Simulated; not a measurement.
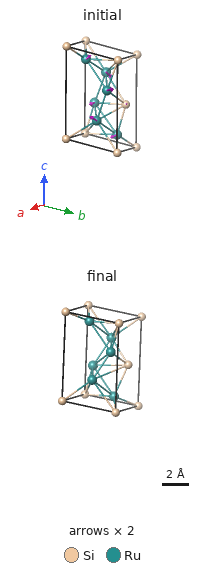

The structure of a crystal of SiRu$_{3}$ (built on the BiF3 (D0_3)_225 type) (coarse preliminary run) before (top) and after (bottom) a relaxation, at one scale. The purple arrows give the displacements (the part carried along by the change of the cell is left out), magnified 2 times.

A ball-and-stick model of the cell of the calculation, reduced to other axes, seen slightly off an axis. Lengths and directions refer to the drawn axes.

All numbers below come from an electronic-structure code, DFT PBE, scalar-relativistic, plane waves, PAW.

Input file:
```yaml
crystal:
  lattice:
    - [-3.0557730091, 0.0118383614, -3.0405651127]
    - [-3.0076010315, -3.0431703395, -0.0363336162]
    - [-6.0246087556, 3.0889106483, 2.9417894886]
  atoms:
    - { symbol: Si, position: [0.5095017001, 0.4853390432, 0.5114023451] }
    - { symbol: Si, position: [0.9910998321, 1.0058081565, 0.998808285] }
    - { symbol: Ru, position: [0.2498489791, 0.2441125938, 0.2495868294] }
    - { symbol: Ru, position: [0.7457414399, 0.7528962596, 0.73901466] }
    - { symbol: Ru, position: [0.6335868923, 0.6325887074, 0.1270318096] }
    - { symbol: Ru, position: [0.1480796804, 0.1262262843, 0.6300426737] }
    - { symbol: Ru, position: [0.871536162, 0.8657402031, 0.3691757802] }
    - { symbol: Ru, position: [0.350605314, 0.387288752, 0.8749376168] }
basis:
  ecutwfc: 420
kpoints:
  mp_grid: { grid: [6, 6, 6] }
hamiltonian:
  xc: pbe
scf:
  occupations: { method: gaussian, width: 0.1 }
output:
  forces: true
  stress: true
  eigenvalues: true
relax:
  adjacent_minimum: "off"
  f_tol: 0.015
  max_steps: 120
  cell: { stress_tol: 0.15 }
```

Launched with:
```bash
dft run input.yaml --threads 1 --pin off --max-ram 2560MiB --backend cpu --events-out ev --progress --plain --runs-dir out
```

Question: Describe what moved and what it gained.

Answer: The run was cut off at its time limit before the relaxation converged, so the last structure is only a point on the way. Over 6 geometry steps the energy falls by 125 meV per atom. Largest force component: 0.8 eV/Å at the start, 0.82 eV/Å at the end. Pressure: −3.83 GPa at the start and 4.83 GPa at the end. The atom that moves furthest relative to the cell is Ru3 (0.46 Å along [−2 1 −1]). By element the largest moves are Ru 0.46 Å, Si 0.07 Å. Cell: a 4.279 → 4.375 Å (+2.2 %), b 4.285 → 4.434 Å (+3.5 %), c 7.353 → 7.075 Å (−3.8 %), α 105.5° → 100.8°, β 91.2° → 93.6°, γ 119.6° → 125.0°. Volume −2.9 %. Near-neighbour distances that change, for instance: Si1–Ru4 2.937 → 3.492 Å, Ru3–Ru5 2.540 → 2.976 Å, Si1–Ru3 3.097 → 2.666 Å, Si1–Ru3 (another image) 3.014 → 2.589 Å. The space group stays P1 (No. 1).

Time and hardware: the PBE cell relaxation behind this (8 atoms in its input) was stopped at its time limit after 14 min of wall time on one thread of Intel Xeon Platinum 8259CL (Skylake/Cascade Lake), with a peak memory of 0.82 GiB. The host was shared with other jobs. The program was a development build.
